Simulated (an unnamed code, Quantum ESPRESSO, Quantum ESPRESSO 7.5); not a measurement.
# Complex bands of MgF2, fluorite type, lattice constant set to 4.905 Å

How good a tunnel barrier is MgF2, fluorite type, lattice constant set to 4.905 Å?

Method: plane-wave DFT, LDA, PseudoDojo norm-conserving pseudopotentials (cross-check by the unnamed code with PAW datasets), in Quantum ESPRESSO 7.5.

The structure was built from a prototype and need not be the compound's stable phase.

## Step 1: Starting point

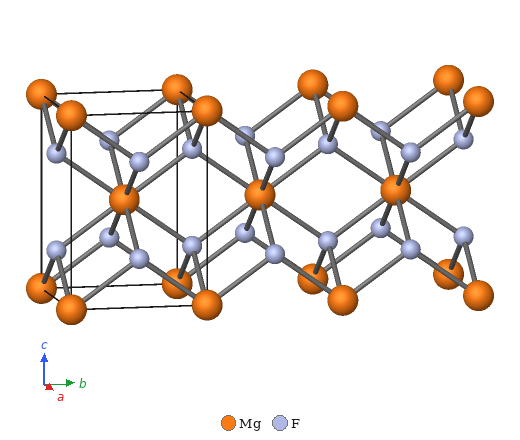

The cell as given, from the side, with the c axis up (magnesium orange, fluorine light blue). 1×3×1 cells are drawn. Some periodic images of atoms are drawn too.

## Step 2: Ground state

pwcond needs a cell whose third axis lies along the current and stands perpendicular to the other two.

File scf.in:

```
&control
  prefix = 'scf'
  outdir = './out'
  pseudo_dir = './pseudo'
  calculation = 'scf'
  tprnfor = .true.
/
&system
  ibrav = 0
  nat = 6
  ntyp = 2
  ecutwfc = 76
  ecutrho = 304
  occupations = 'fixed'
  nbnd = 28
/
&electrons
  conv_thr = 1e-09
  mixing_beta = 0.6
  electron_maxstep = 120
/
ATOMIC_SPECIES
  Mg  24.3050  Mg.dojo-sr-lda-0.4.1-standard.upf
  F   18.9984  F.dojo-sr-lda-0.4.1-standard.upf
CELL_PARAMETERS angstrom
  3.46835876172002 0.00000000000000 0.00000000000000
  0.00000000000000 3.46835876172002 0.00000000000000
  0.00000000000000 0.00000000000000 4.90500000000000
ATOMIC_POSITIONS crystal
  Mg  0.000000000000 0.000000000000 0.000000000000
  F   0.500000000000 0.000000000000 0.250000000000
  F   0.000000000000 0.500000000000 0.250000000000
  Mg  0.500000000000 0.500000000000 0.500000000000
  F   0.500000000000 0.000000000000 0.750000000000
  F   0.000000000000 0.500000000000 0.750000000000
K_POINTS automatic
  8 8 6 0 0 0
```

Started as:

```sh
OMP_NUM_THREADS=1 mpirun -n 2 pw.x -nk 2 -in scf.in > scf.out
```

Output:

```text
Program PWSCF v.7.5 starts
[citation notice left out]

     Parallel version (MPI & OpenMP), running on       2 processor cores
     Number of MPI processes:                 2
     Threads/MPI process:                     1

     MPI processes distributed on     1 nodes
[...]
Current dimensions of program PWSCF are:
     Max number of different atomic species (ntypx) = 10
     Max number of k-points (npk) =  40000
     Max angular momentum in pseudopotentials (lmaxx) =  4
     Found identity + ( -0.5000 -0.5000 -0.5000) symmetry
     This is a supercell, fractional translations are disabled
     Message from routine setup:
     using ibrav=0 with symmetry is DISCOURAGED, use correct ibrav instead

     K-points division:     npool     =       2
     Subspace diagonalization in iterative solution of the eigenvalue problem:
     a serial algorithm will be used

     G-vector sticks info
     --------------------
     sticks:   dense  smooth     PW     G-vecs:    dense   smooth      PW
     Sum        1041    1041    301                35731    35731    5711

     Using Slab Decomposition

     bravais-lattice index     =            0
     lattice parameter (alat)  =       6.5542  a.u.
     unit-cell volume          =     398.1838 (a.u.)^3
     number of atoms/cell      =            6
     number of atomic types    =            2
     number of electrons       =        48.00
     number of Kohn-Sham states=           28
     kinetic-energy cutoff     =      76.0000  Ry
     charge density cutoff     =     304.0000  Ry
     scf convergence threshold =      1.0E-09
     mixing beta               =       0.6000
     number of iterations used =            8  plain     mixing
     Exchange-correlation= SLA  PW   NOGX NOGC
                           (   1   4   0   0   0   0   0)

     celldm(1)=   6.554248  celldm(2)=   0.000000  celldm(3)=   0.000000
     celldm(4)=   0.000000  celldm(5)=   0.000000  celldm(6)=   0.000000

     crystal axes: (cart. coord. in units of alat)
               a(1) = (   1.000000   0.000000   0.000000 )
               a(2) = (   0.000000   1.000000   0.000000 )
               a(3) = (   0.000000   0.000000   1.414214 )

     reciprocal axes: (cart. coord. in units 2 pi/alat)
               b(1) = (  1.000000  0.000000  0.000000 )
               b(2) = (  0.000000  1.000000  0.000000 )
               b(3) = (  0.000000  0.000000  0.707107 )

     PseudoPot. # 1 for Mg read from file:
     ./pseudo/Mg.dojo-sr-lda-0.4.1-standard.upf
     Pseudo is Norm-conserving, Zval = 10.0
     Generated using ONCVPSP code by D. R. Hamann
     Using radial grid of 1510 points,  4 beta functions with:
                l(1) =   0
                l(2) =   0
                l(3) =   1
                l(4) =   1

     PseudoPot. # 2 for F  read from file:
     ./pseudo/F.dojo-sr-lda-0.4.1-standard.upf
     Pseudo is Norm-conserving + core correction, Zval =  7.0
     Generated using ONCVPSP code by D. R. Hamann
     Using radial grid of  824 points,  5 beta functions with:
                l(1) =   0
                l(2) =   0
                l(3) =   1
                l(4) =   1
                l(5) =   2

     atomic species   valence    mass     pseudopotential
     Mg               10.00    24.30500     Mg( 1.00)
     F                 7.00    18.99840     F ( 1.00)

     16 Sym. Ops., with inversion, found

   Cartesian axes

     site n.     atom                  positions (alat units)
         1        Mg     tau(   1) = (   0.0000000   0.0000000   0.0000000  )
         2        F      tau(   2) = (   0.5000000   0.0000000   0.3535534  )
         3        F      tau(   3) = (   0.0000000   0.5000000   0.3535534  )
         4        Mg     tau(   4) = (   0.5000000   0.5000000   0.7071068  )
         5        F      tau(   5) = (   0.5000000   0.0000000   1.0606602  )
         6        F      tau(   6) = (   0.0000000   0.5000000   1.0606602  )

     number of k points=    60
                       cart. coord. in units 2pi/alat
        k(    1) = (   0.0000000   0.0000000   0.0000000), wk =   0.0052083
        k(    2) = (   0.0000000   0.0000000   0.1178511), wk =   0.0104167
        k(    3) = (   0.0000000   0.0000000   0.2357023), wk =   0.0104167
        k(    4) = (   0.0000000   0.0000000  -0.3535534), wk =   0.0052083
        k(    5) = (   0.0000000   0.1250000   0.0000000), wk =   0.0208333
        k(    6) = (   0.0000000   0.1250000   0.1178511), wk =   0.0416667
        k(    7) = (   0.0000000   0.1250000   0.2357023), wk =   0.0416667
        k(    8) = (   0.0000000   0.1250000  -0.3535534), wk =   0.0208333
        k(    9) = (   0.0000000   0.2500000   0.0000000), wk =   0.0208333
        k(   10) = (   0.0000000   0.2500000   0.1178511), wk =   0.0416667
[...]
k(   60) = (  -0.5000000  -0.5000000  -0.3535534), wk =   0.0052083

     Dense  grid:    35731 G-vectors     FFT dimensions: (  40,  40,  54)

     Estimated max dynamical RAM per process >      95.29 MB

     Estimated total dynamical RAM >     181.86 MB

     Initial potential from superposition of free atoms

     starting charge      47.9985, renormalised to      48.0000
     Starting wfcs are   26 randomized atomic wfcs +    2 random wfcs

     total cpu time spent up to now is        2.1 secs

     per-process dynamical memory:    86.0 Mb

     Self-consistent Calculation

     iteration #  1     ecut=    76.00 Ry     beta= 0.60
     Davidson diagonalization with overlap
     ethr =  1.00E-02,  avg # of iterations =  4.3

     total cpu time spent up to now is        6.5 secs

     total energy              =    -434.38182985 Ry
     estimated scf accuracy    <       0.56769091 Ry

     iteration #  2     ecut=    76.00 Ry     beta= 0.60
[...]
total energy              =    -434.55795101 Ry
     estimated scf accuracy    <       0.14977245 Ry

     iteration #  3     ecut=    76.00 Ry     beta= 0.60
[...]
total energy              =    -434.58353872 Ry
     estimated scf accuracy    <       0.00376851 Ry

     iteration #  4     ecut=    76.00 Ry     beta= 0.60
[...]
total energy              =    -434.58373114 Ry
     estimated scf accuracy    <       0.00036752 Ry

     iteration #  5     ecut=    76.00 Ry     beta= 0.60
[...]
total energy              =    -434.58380010 Ry
     estimated scf accuracy    <       0.00000103 Ry

     iteration #  6     ecut=    76.00 Ry     beta= 0.60
[...]
total energy              =    -434.58380031 Ry
     estimated scf accuracy    <       0.00000004 Ry

     iteration #  7     ecut=    76.00 Ry     beta= 0.60
[...]
End of self-consistent calculation

          k = 0.0000 0.0000 0.0000 (  4461 PWs)   bands (ev):

   -66.9628 -66.9612 -34.3895 -34.3721 -34.3721 -34.3653 -34.3653 -34.3653
   -17.1993 -16.3160 -15.6969 -15.0759  -0.9350   0.3543   0.3543   1.0946
     1.0946   1.0946   3.2125   3.2125   3.2125   3.5395   3.5395   3.9072
    10.1843  14.9696  16.2676  16.9446

          k = 0.0000 0.0000 0.1179 (  4450 PWs)   bands (ev):

   -66.9627 -66.9613 -34.3878 -34.3718 -34.3718 -34.3667 -34.3656 -34.3656
   -17.1456 -16.3816 -15.6583 -15.1208  -0.7070   0.3994   0.3994   1.0402
     1.0402   1.2653   2.8403   3.2337   3.2337   3.5169   3.5169   3.6946
    10.5160  14.8395  15.4317  18.0996

          k = 0.0000 0.0000 0.2357 (  4446 PWs)   bands (ev):

   -66.9624 -66.9616 -34.3835 -34.3714 -34.3704 -34.3704 -34.3668 -34.3668
   -16.9954 -16.5554 -15.5508 -15.2409  -0.0636   0.5260   0.5260   0.8953
     0.8953   1.7409   1.9400   3.1362   3.2922   3.2922   3.4558   3.4558
    11.3472  13.6711  15.7237  17.3400

          k = 0.0000 0.0000-0.3536 (  4442 PWs)   bands (ev):

   -66.9620 -66.9620 -34.3774 -34.3774 -34.3686 -34.3686 -34.3686 -34.3686
   -16.7813 -16.7813 -15.3990 -15.3990   0.7062   0.7062   0.7062   0.7062
     0.8800   0.8800   2.4186   2.4186   3.3732   3.3732   3.3732   3.3732
    12.4403  12.4403  16.4389  16.4389

          k = 0.0000 0.1250 0.0000 (  4422 PWs)   bands (ev):

   -66.9626 -66.9612 -34.3882 -34.3737 -34.3717 -34.3671 -34.3656 -34.3652
   -17.1387 -16.2726 -15.7488 -15.1271  -0.8502   0.3649   0.4449   1.0315
     1.1451   1.1765   2.9463   3.0799   3.2368   3.3850   3.4329   3.8792
    10.5601  15.1561  16.5763  16.9055

          k = 0.0000 0.1250 0.1179 (  4438 PWs)   bands (ev):

   -66.9626 -66.9613 -34.3869 -34.3730 -34.3714 -34.3693 -34.3657 -34.3656
   -17.0860 -16.3369 -15.7102 -15.1721  -0.6256   0.4124   0.4896   1.0799
     1.1227   1.2115   2.7992   3.0535   3.1027   3.3572   3.4083   3.6639
    10.8707  15.0108  15.6375  18.1841

[...]
highest occupied, lowest unoccupied level (ev):     3.9072   10.1843

!    total energy              =    -434.58380031 Ry
     estimated scf accuracy    <          9.7E-10 Ry

     The total energy is the sum of the following terms:
     one-electron contribution =    -219.38147810 Ry
     hartree contribution      =     126.65944428 Ry
     xc contribution           =     -74.49218429 Ry
     ewald contribution        =    -267.36958219 Ry

     convergence has been achieved in   7 iterations

     Forces acting on atoms (cartesian axes, Ry/au):

     atom    1 type  1   force =     0.00000000    0.00000000    0.00000000
     atom    2 type  2   force =     0.00000000    0.00000000    0.00000004
     atom    3 type  2   force =     0.00000000    0.00000000    0.00000004
     atom    4 type  1   force =     0.00000000    0.00000000    0.00000000
     atom    5 type  2   force =     0.00000000    0.00000000   -0.00000004
     atom    6 type  2   force =     0.00000000    0.00000000   -0.00000004

     Total force =     0.000000     Total SCF correction =     0.000000
     SCF correction compared to forces is large: reduce conv_thr to get better values

[...]
=------------------------------------------------------------------------------=
   JOB DONE.
=------------------------------------------------------------------------------=
```

Elapsed: 34 s, on 2 MPI ranks of Intel Xeon Platinum 8375C at 2.90GHz (Ice Lake), shared host; peak memory 0.27 GiB.

Numbers from this step:

| Quantity | Value |
| --- | --- |
| free energy | -5912.8138 eV |
| valence top, on the run's zero | 3.907 eV |
| conduction bottom, on the run's zero | 10.18 eV |
| gap by band count | 6.277 eV |

The program's own clock; routines nest. Time by routine:

```
     routine  wall time (s)  calls
       PWSCF          33.29      1
   electrons          30.65      1
     c_bands          26.94      7
     cegterg          23.66    210
       h_psi          20.77    782
    vloc_psi          18.14    782
        fftw          17.25  36696
    sum_band           3.61      7
    init_run           1.96      1
      calbec           1.58    902
     wfcinit           1.49      1
h_psi:calbec           1.33    782
   init_us_2           1.06    480
  add_vuspsi           1.06    782
```

The run needed 7 iterations to bring the estimated error under 1e-09 Ry.

[end of part 1 of 4]

[Logs are printed without paths, hosts, clocks, repeated set-up lines and the standing remarks that a program may print on its own settings, such as how far it seeks lower states.]

[Hosts, paths, dates, database ids (printed as entryN), source tags and the programs' standing remarks are cut or masked in the printed files.]

[Maps of the electrostatic potential energy from the unnamed code leave out the sawtooth potential of an applied field or a dipole correction, so their vacuum need not be flat; planar profiles and work functions include it.]
